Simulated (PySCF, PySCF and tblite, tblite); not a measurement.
# C₆H₁₀OS: a path driven as ring inversion, and NMR exchange

Aim: the barrier and rate of ring inversion in C₆H₁₀OS (`CC1=COCSCC1`), and what it does to NMR lines.

Computed with tblite 0.8.0 (tight binding) and PySCF 2.14.0 (DFT, with response routines of our own); each step states its level. Atoms count from 0 throughout.

## (1) The molecule as given

18 atoms, charge 0, multiplicity 1; geometry from: force field or distance geometry start.

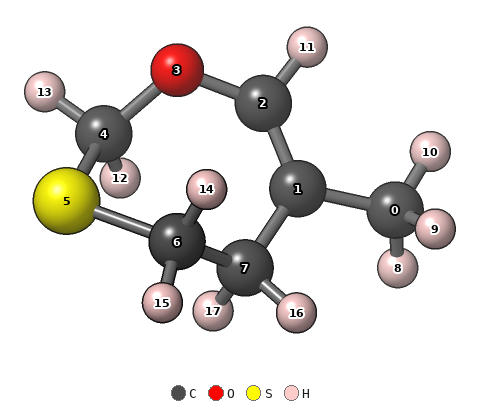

The starting geometry (carbon dark grey, oxygen red, sulfur yellow, hydrogen pink), atoms numbered.

## (2) GFN2-xTB relaxation, start minimum

The job: settings as JSON, then the geometry in Å.

```
{"job": {"xc": "GFN2-xTB", "basis": "xTB", "kind": "relax"}, "charge": 0, "multiplicity": 1}
C     -2.250900     0.586400    -0.386000
C     -0.779500     0.375900    -0.258000
C      0.037500     1.413000     0.023700
O      1.372700     1.443800     0.246600
C      1.902100     0.304800     0.954800
S      2.476900    -1.025600    -0.127300
C      1.035600    -1.188300    -1.212400
C     -0.312000    -1.045200    -0.501500
H     -2.795500    -0.059000     0.316200
H     -2.592100     0.352800    -1.398300
H     -2.552100     1.622200    -0.174400
H     -0.345400     2.433700     0.067800
H      1.201600    -0.069700     1.716700
H      2.782400     0.664300     1.496800
H      1.123600    -0.466500    -2.030900
H      1.096400    -2.189100    -1.642100
H     -1.052500    -1.511300    -1.174000
H     -0.357600    -1.636000     0.423900
```

Started as:

```console
$ OMP_NUM_THREADS=1 python ens_run.py task.json out
```

This one command runs the whole study; its stages follow in the order run.

The log of the run:

```text
step      E/eV     max force
  0    -686.52560    1.742
  1    -686.59043    1.053
  2    -686.61013    0.448
  3    -686.61740    0.210
  4    -686.62482    0.156
  5    -686.62900    0.154
  6    -686.63153    0.101
  7    -686.63274    0.087
  8    -686.63374    0.070
  9    -686.63458    0.072
 10    -686.63536    0.068
 11    -686.63607    0.069
 12    -686.63672    0.067
 13    -686.63731    0.060
 14    -686.63785    0.048
 15    -686.63837    0.057
 16    -686.63887    0.070
 17    -686.63933    0.056
 18    -686.63976    0.051
 19    -686.64019    0.052
 20    -686.64063    0.051
 21    -686.64104    0.052
 22    -686.64140    0.038
 23    -686.64172    0.041
 24    -686.64203    0.039
 25    -686.64232    0.054
 26    -686.64257    0.048
 27    -686.64275    0.029
 28    -686.64289    0.028
 29    -686.64302    0.028
 30    -686.64314    0.036
 31    -686.64324    0.029
 32    -686.64331    0.018
 33    -686.64337    0.018
 34    -686.64342    0.018
 35    -686.64347    0.016
 36    -686.64350    0.014
 37    -686.64352    0.013
 38    -686.64354    0.012
 39    -686.64356    0.014
 40    -686.64358    0.013
 41    -686.64360    0.009
 42    -686.64361    0.009
 43    -686.64363    0.012
 44    -686.64365    0.013
 45    -686.64368    0.012
 46    -686.64369    0.009
 47    -686.64371    0.011
 48    -686.64373    0.011
 49    -686.64375    0.015
 50    -686.64379    0.016
 51    -686.64382    0.013
 52    -686.64384    0.012
 53    -686.64387    0.016
 54    -686.64390    0.016
 55    -686.64393    0.011
 56    -686.64395    0.010
 57    -686.64397    0.011
 58    -686.64399    0.014
 59    -686.64401    0.010
 60    -686.64402    0.009
 61    -686.64404    0.009
 62    -686.64405    0.010
 63    -686.64406    0.010
 64    -686.64407    0.006
 65    -686.64408    0.007
 66    -686.64409    0.008
 67    -686.64410    0.009
 68    -686.64410    0.006
 69    -686.64411    0.005
 70    -686.64411    0.005
 71    -686.64411    0.008
 72    -686.64412    0.011
 73    -686.64413    0.009
 74    -686.64414    0.007
 75    -686.64415    0.007
 76    -686.64416    0.008
 77    -686.64416    0.007
 78    -686.64416    0.004
 79    -686.64417    0.004
 80    -686.64417    0.003
```

It took 0.57 s on 1 thread of Arm Neoverse V1, shared host.

Gain 0.119 eV; displacement 0.07 Å root mean square.

## (3) Relaxed scan, ring torsion 6 driven

The job: settings as JSON, then the geometry in Å.

```
{"job": {"xc": "GFN2-xTB", "basis": "xTB", "coordinate": [["t", [6, 7, 1, 2], 1.0]], "kind": "drive"}, "charge": 0, "multiplicity": 1}
C     -2.245464     0.595561    -0.431276
C     -0.774254     0.365159    -0.246261
C      0.021125     1.391839     0.035019
O      1.369141     1.410922     0.297305
C      1.907369     0.316425     0.953910
S      2.458883    -1.047172    -0.142666
C      0.988641    -1.164260    -1.219508
C     -0.326507    -1.063675    -0.458817
H     -2.811050    -0.036773     0.252659
H     -2.544214     0.337271    -1.446949
H     -2.508752     1.632521    -0.244231
H     -0.371207     2.399642     0.082833
H      1.204915    -0.099704     1.684119
H      2.815396     0.650222     1.459630
H      1.064528    -0.376751    -1.970360
H      1.089436    -2.132858    -1.708114
H     -1.097327    -1.569193    -1.046421
H     -0.249417    -1.602858     0.490619
```

The log of the run:

```text
point  coordinate     E/eV
  0    -23.500     -686.62265
  1     -7.800     -686.58729
  2      7.700     -686.59529
  3     22.800     -686.58142
  4     38.000     -686.54007
```

Wall time 1.7 s (1 thread of Arm Neoverse V1, shared host).

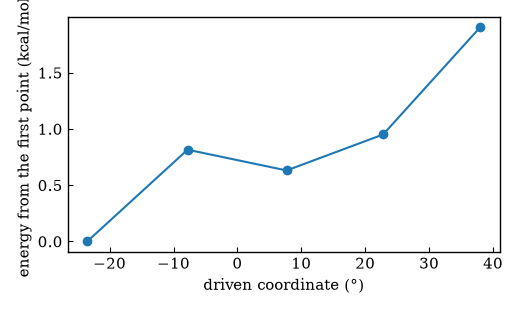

Energy along the scan.

## (4) Relaxed scan, ring torsion 2 driven

The job: settings as JSON, then the geometry in Å.

```
{"job": {"xc": "GFN2-xTB", "basis": "xTB", "coordinate": [["t", [2, 3, 4, 5], 1.0]], "kind": "drive"}, "charge": 0, "multiplicity": 1}
C     -2.332893     0.477895    -0.217104
C     -0.849742     0.318546    -0.364466
C     -0.034091     1.285803     0.034243
O      1.348719     1.280412    -0.091262
C      2.026865     0.563740     0.871152
S      1.704986    -1.259873     0.761641
C      1.061640    -1.289368    -0.941555
C     -0.431079    -0.992026    -0.977818
H     -2.727786    -0.286792     0.450709
H     -2.818968     0.357097    -1.184176
H     -2.585994     1.455352     0.183149
H     -0.420139     2.197783     0.477792
H      1.758684     0.850422     1.894729
H      3.092522     0.724658     0.697606
H      1.634898    -0.565596    -1.518541
H      1.258404    -2.292889    -1.316311
H     -0.769606    -1.012503    -2.020093
H     -0.958510    -1.792517    -0.449881
```

The log of the run:

```text
point  coordinate     E/eV
  0     53.100     -686.57437
  1     39.100     -686.52460
  2     24.900     -686.47535
  3     10.500     -686.45113
  4     -3.900     -686.45790
  5    -18.200     -686.48824
  6    -32.300     -686.53064
  7    -46.400     -686.58271
  8    -60.300     -686.61492
  9    -74.300     -686.63711
 10    -88.100     -686.63352
```

It took 3.2 s on 1 thread of Arm Neoverse V1, shared host.

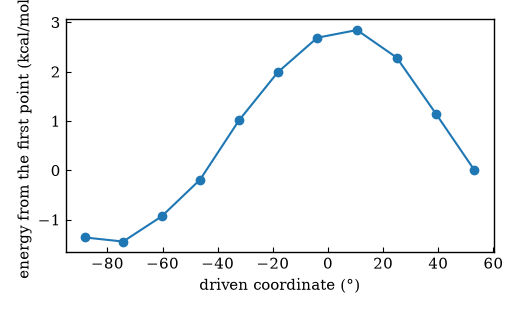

Energy along the scan.

## (5) Relaxed scan, ring torsion 5 driven

The job: settings as JSON, then the geometry in Å.

```
{"job": {"xc": "GFN2-xTB", "basis": "xTB", "coordinate": [["t", [5, 6, 7, 1], 1.0]], "kind": "drive"}, "charge": 0, "multiplicity": 1}
C     -2.155778     0.668022    -0.814381
C     -0.881393     0.255057    -0.137714
C     -0.287549     1.099269     0.699807
O      0.868442     0.941540     1.432389
C      2.028029     0.580193     0.771147
S      2.213889    -1.197602     0.380980
C      0.991732    -1.291221    -0.963512
C     -0.434762    -1.152657    -0.446598
H     -2.953460    -0.030623    -0.564804
H     -2.027440     0.653996    -1.896641
H     -2.460007     1.666318    -0.513242
H     -0.743503     2.059151     0.916546
H      2.856499     0.811152     1.442328
H      2.142913     1.118517    -0.178174
H      1.236787    -0.523703    -1.700028
H      1.138842    -2.274586    -1.407819
H     -1.112154    -1.572764    -1.193545
H     -0.523724    -1.758817     0.460685
```

The log of the run:

```text
point  coordinate     E/eV
  0     65.400     -686.62744
  1     51.800     -686.59439
  2     38.200     -686.54239
  3     24.300     -686.49512
  4     10.300     -686.46533
  5     -3.800     -686.47573
  6    -17.800     -686.51804
  7    -31.400     -686.56675
  8    -45.000     -686.59677
  9    -58.300     -686.59664
 10    -72.500     -686.61230
 11    -86.000     -686.64361
```

Run time: 4.2 s. Hardware: 1 thread of Arm Neoverse V1, shared host.

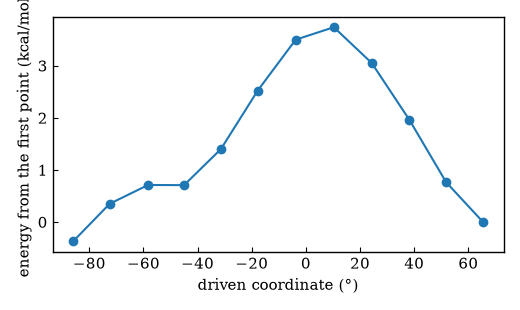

Energy along the scan.

## (6) Nudged elastic band, leg 1

The job: settings as JSON, then the geometry in Å.

```
{"job": {"xc": "GFN2-xTB", "basis": "xTB", "kind": "neb"}, "charge": 0, "multiplicity": 1}
C     -2.245464     0.595561    -0.431276
C     -0.774254     0.365159    -0.246261
C      0.021125     1.391839     0.035019
O      1.369141     1.410922     0.297305
C      1.907369     0.316425     0.953910
S      2.458883    -1.047172    -0.142666
C      0.988641    -1.164260    -1.219508
C     -0.326507    -1.063675    -0.458817
H     -2.811050    -0.036773     0.252659
H     -2.544214     0.337271    -1.446949
H     -2.508752     1.632521    -0.244231
H     -0.371207     2.399642     0.082833
H      1.204915    -0.099704     1.684119
H      2.815396     0.650222     1.459630
H      1.064528    -0.376751    -1.970360
H      1.089436    -2.132858    -1.708114
H     -1.097327    -1.569193    -1.046421
H     -0.249417    -1.602858     0.490619
```

The log of the run:

```text
image   E - E0 / eV
  0       0.0000
  1       0.0112
  2       0.0355
  3       0.0548
  4       0.0589
  5       0.0614
  6       0.0482
```

Run time: 1.9 s. Hardware: 1 thread of Arm Neoverse V1, shared host; peak memory 0.2 GiB.

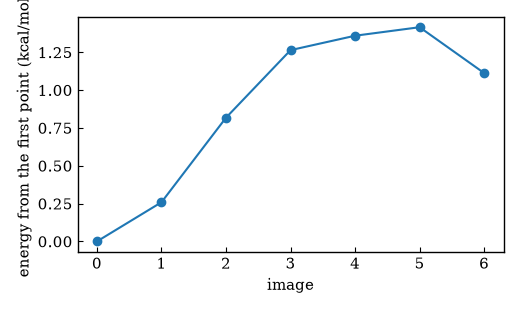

Energy along the band.

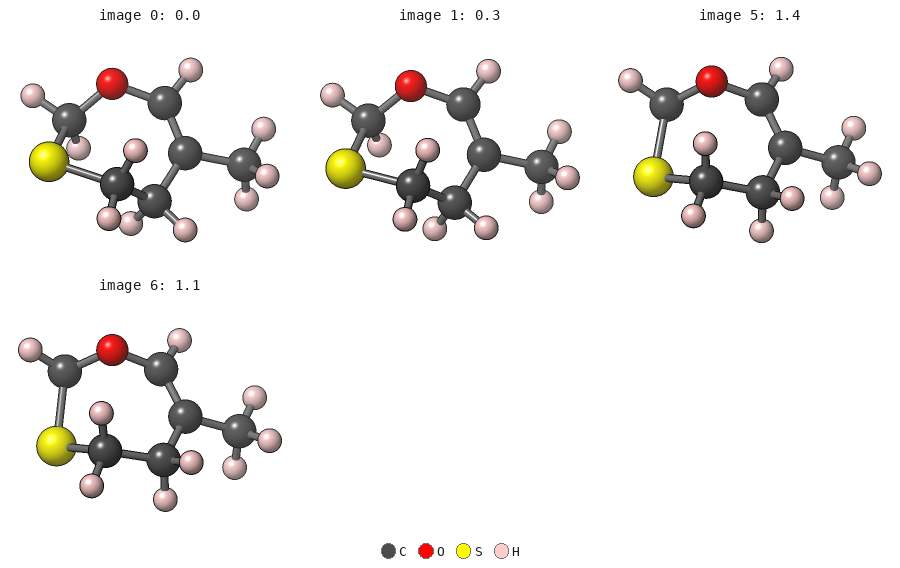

Images along the band, with energies in kcal/mol.

## (7) Saddle search, leg 1

The job: settings as JSON, then the geometry in Å.

```
{"job": {"xc": "GFN2-xTB", "basis": "xTB", "kind": "saddle"}, "charge": 0, "multiplicity": 1}
C     -2.300627     0.505871     0.005509
C     -0.822544     0.329399    -0.173853
C      0.005989     1.306537     0.167704
O      1.393480     1.263271     0.109069
C      1.973025     0.527312     1.118992
S      1.831981    -1.309773     0.850776
C      1.071005    -1.281985    -0.801785
C     -0.425065    -1.011083    -0.733689
H     -2.668093    -0.218797     0.731967
H     -2.825889     0.332920    -0.932019
H     -2.536417     1.503759     0.363843
H     -0.366771     2.254176     0.542528
H      1.518711     0.720097     2.097945
H      3.037305     0.766250     1.138552
H      1.591066    -0.533312    -1.397434
H      1.260624    -2.271053    -1.217337
H     -0.841440    -1.094107    -1.744596
H     -0.896341    -1.789480    -0.126170
```

The log of the run:

```text
step      E/eV     max force
  0    -686.58278   0.0375
  1    -686.58871   0.0606
  2    -686.58947   0.0628
  3    -686.58873   0.0681
  4    -686.58641   0.1535
  5    -686.58853   0.0213
  6    -686.58828   0.0239
  7    -686.58831   0.0106
  8    -686.58831   0.0014
lowest wavenumbers (cm-1): -50.1 124.0 160.9 244.6 269.7 297.1
```

Wall time 3.1 s (1 thread of Arm Neoverse V1, shared host); peak memory 0.2 GiB.

Point group C1; 1 imaginary mode, 50i cm⁻¹, carried by S5, C7, C4. Steps downhill from it reached both ends.

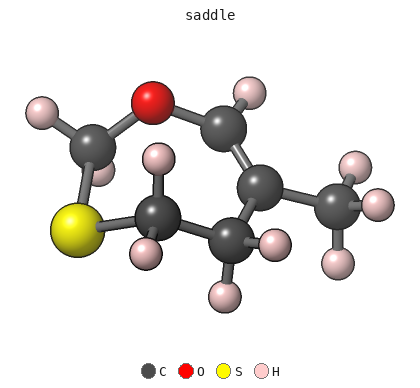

The saddle point.

## (8) Nudged elastic band, leg 2

The job: settings as JSON, then the geometry in Å.

```
{"job": {"xc": "GFN2-xTB", "basis": "xTB", "kind": "neb"}, "charge": 0, "multiplicity": 1}
C     -2.330716     0.482080    -0.220021
C     -0.847499     0.321213    -0.364219
C     -0.031475     1.286783     0.037648
O      1.351669     1.279528    -0.083534
C      2.027131     0.557557     0.876677
S      1.710134    -1.266549     0.755534
C      1.062402    -1.287138    -0.945998
C     -0.430317    -0.990235    -0.976266
H     -2.724675    -0.268228     0.464490
H     -2.816946     0.339526    -1.183864
H     -2.585004     1.467466     0.159230
H     -0.417673     2.199553     0.479600
H      1.754023     0.836910     1.900862
H      3.093190     0.721476     0.708296
H      1.633937    -0.560459    -1.520991
H      1.258053    -2.288691    -1.326515
H     -0.773650    -1.013262    -2.016876
H     -0.954925    -1.789642    -0.443888
```

The log of the run:

```text
image   E - E0 / eV
  0       0.0000
  1       0.0437
  2       0.0016
  3       0.1400
  4       0.0547
  5      -0.0242
  6      -0.0460
```

Wall time 2 s (1 thread of Arm Neoverse V1, shared host); peak memory 0.2 GiB.

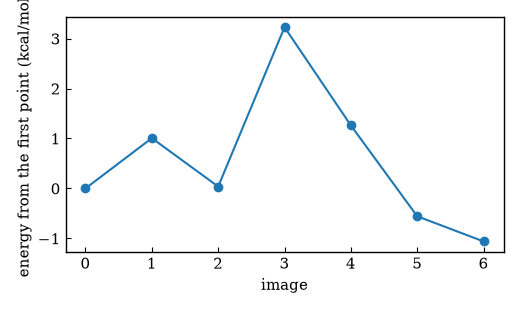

Energy along the band.

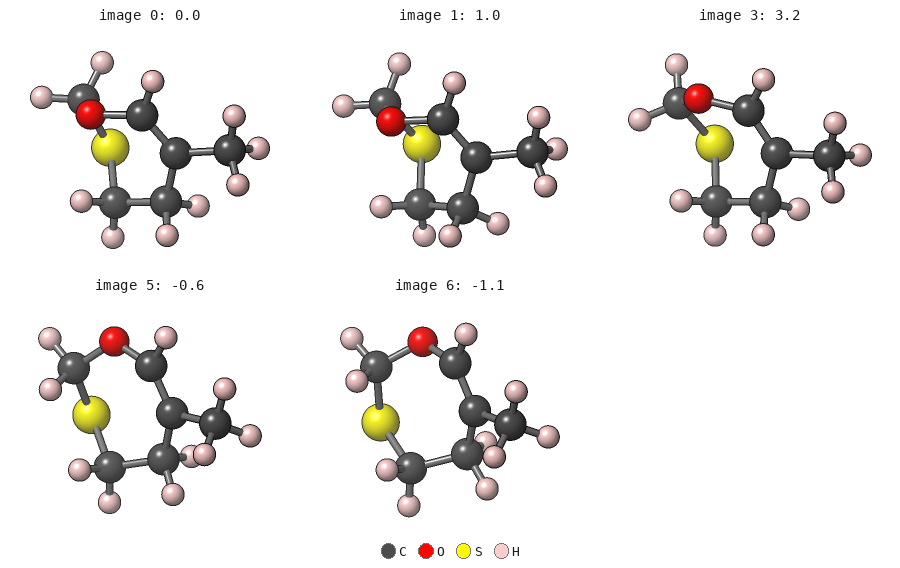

Images along the band, with energies in kcal/mol.

## (9) Saddle search, leg 2

The job: settings as JSON, then the geometry in Å.

```
{"job": {"xc": "GFN2-xTB", "basis": "xTB", "kind": "saddle"}, "charge": 0, "multiplicity": 1}
C     -2.362630     0.471149    -0.134019
C     -0.866445     0.318835    -0.105928
C     -0.143223     1.276076     0.467466
O      1.211539     1.479809     0.552491
C      2.132671     0.538658     1.016802
S      1.599537    -1.189657     1.090721
C      1.056016    -1.301988    -0.642447
C     -0.420483    -0.968009    -0.752292
H     -2.833866    -0.269578     0.511522
H     -2.731033     0.311474    -1.146729
H     -2.668378     1.459337     0.195815
H     -0.659266     2.148075     0.858332
H      2.447295     0.794234     2.036634
H      3.001542     0.587516     0.349215
H      1.678365    -0.617882    -1.218227
H      1.244798    -2.323283    -0.971217
H     -0.695093    -0.931899    -1.812885
H     -0.991346    -1.782867    -0.295252
```

The log of the run:

```text
step      E/eV     max force
  0    -686.45594   0.0481
  1    -686.45227   0.1338
  2    -686.45405   0.0398
  3    -686.45266   0.0653
  4    -686.45284   0.0607
  5    -686.45289   0.0193
  6    -686.45297   0.0082
  7    -686.45297   0.0020
lowest wavenumbers (cm-1): -160.6 82.9 131.0 224.9 252.9 285.2
```

It took 3.6 s on 1 thread of Arm Neoverse V1, shared host; peak memory 0.2 GiB.

Point group C1; 1 imaginary mode, 161i cm⁻¹, carried by O3, C4, H12, H13. Steps downhill from it reached both ends.

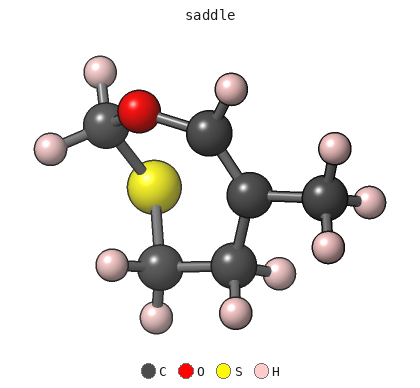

The saddle point.

(Part 1 of 4 ends here.)
